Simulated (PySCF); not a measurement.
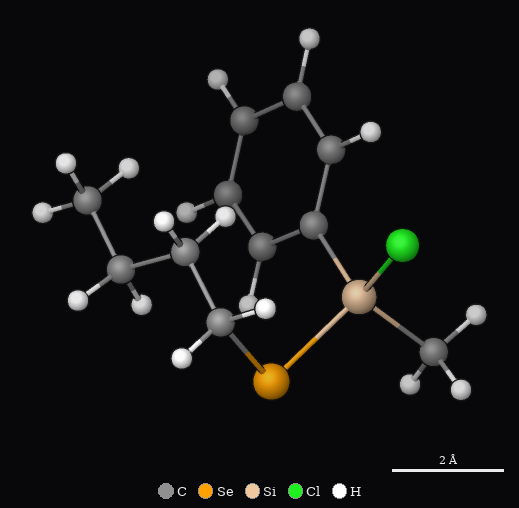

Starting structure of C₁₁H₁₇ClSeSi. A ball-and-stick model, seen from a free direction.

The start comes from GFN2-xTB. Its atoms were then displaced at random by about 0.01 Å.

Theory: PySCF 2.14.0, density-fitted response routines, PBE0-D3(BJ)/def2-SVP geometry optimisation, gas phase.

```xyz
31

C     2.2382    2.0033   -0.6765
C     2.4755    0.6404   -0.1056
C     2.0175   -0.4625   -1.0643
C     2.2231   -1.8460   -0.4652
Se    1.0607   -2.1826    1.1198
Si   -1.0184   -1.9747    0.1438
C    -2.2448   -2.8408    1.3048
Cl   -0.9942   -2.9089   -1.6731
C    -1.4163   -0.1381   -0.1055
C    -1.1087    0.7793    0.8790
C    -1.3772    2.1246    0.7021
C    -1.9404    2.5722   -0.4782
C    -2.2879    1.6732   -1.4916
C    -2.0124    0.3198   -1.2954
H     2.5425    2.7885    0.0129
H     2.7514    2.1739   -1.6123
H     1.1563    2.1775   -0.8697
H     3.5366    0.5364    0.1190
H     1.9359    0.5288    0.8412
H     2.6141   -0.4116   -1.9640
H     0.9795   -0.2931   -1.3521
H     1.9297   -2.6392   -1.1949
H     3.2183   -2.0086   -0.1403
H    -3.2761   -2.7286    0.9342
H    -2.1865   -2.4211    2.3035
H    -2.0442   -3.8850    1.3879
H    -0.6486    0.4211    1.8017
H    -1.1098    2.8400    1.4836
H    -2.1456    3.6163   -0.6348
H    -2.7160    2.0178   -2.4182
H    -2.2420   -0.3875   -2.0855
```

**Where does the relaxation end?**

The atom that moves furthest after the best rigid fit is H15 (0.34 Å). Largest moves by element: H 0.34 Å, C 0.25 Å, Se 0.10 Å, Cl 0.10 Å, Si 0.09 Å. Among the contacts that change: Si6–Cl8 2.043 → 2.091 Å, C4–H23 1.059 → 1.101 Å, Se5–Si6 2.306 → 2.270 Å, Si6–C7 1.898 → 1.865 Å. Among the angles between lasting bonds that change: C2–C3–C4 111.6° → 115.5°, C3–C4–Se5 112.8° → 116.1°, Se5–Si6–C9 109.4° → 112.5°. After 7 geometry steps the energy has fallen by 25.2 kJ/mol. The run took 8.1 min on 2 threads of Intel(R) Xeon(R) Platinum 8259CL CPU @ 2.50GHz (shared host).

The structure at the end:

```xyz
31

C     2.0447    1.9710   -0.8389
C     2.3496    0.6456   -0.1615
C     2.0584   -0.5500   -1.0540
C     2.2301   -1.9083   -0.4009
Se    1.0779   -2.2739    1.1643
Si   -0.9383   -1.9413    0.1754
C    -2.2255   -2.7715    1.2391
Cl   -0.9435   -2.8343   -1.7151
C    -1.3174   -0.1223   -0.0849
C    -1.0877    0.7761    0.9687
C    -1.3929    2.1286    0.8346
C    -1.9282    2.6056   -0.3619
C    -2.1584    1.7267   -1.4195
C    -1.8568    0.3726   -1.2805
H     2.2674    2.8231   -0.1791
H     2.6350    2.1004   -1.7608
H     0.9793    2.0335   -1.1125
H     3.4063    0.6120    0.1591
H     1.7508    0.5549    0.7599
H     2.7260   -0.5235   -1.9352
H     1.0372   -0.4654   -1.4623
H     2.0362   -2.7200   -1.1153
H     3.2478   -2.0397   -0.0018
H    -3.2247   -2.6142    0.8052
H    -2.2170   -2.3362    2.2507
H    -2.0325   -3.8512    1.3164
H    -0.6453    0.4156    1.9027
H    -1.2029    2.8154    1.6630
H    -2.1610    3.6675   -0.4721
H    -2.5733    2.0979   -2.3599
H    -2.0312   -0.3099   -2.1165
```

The end point in the same view:

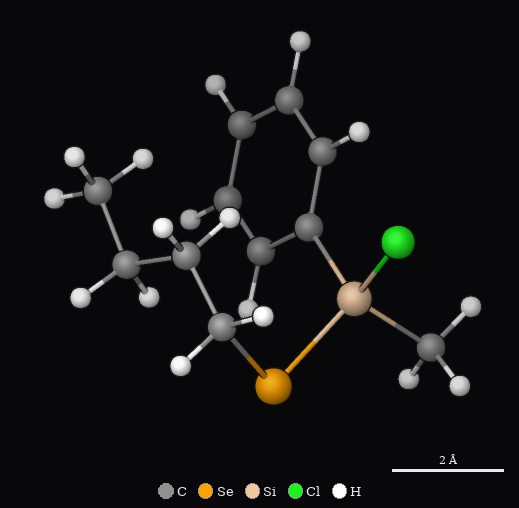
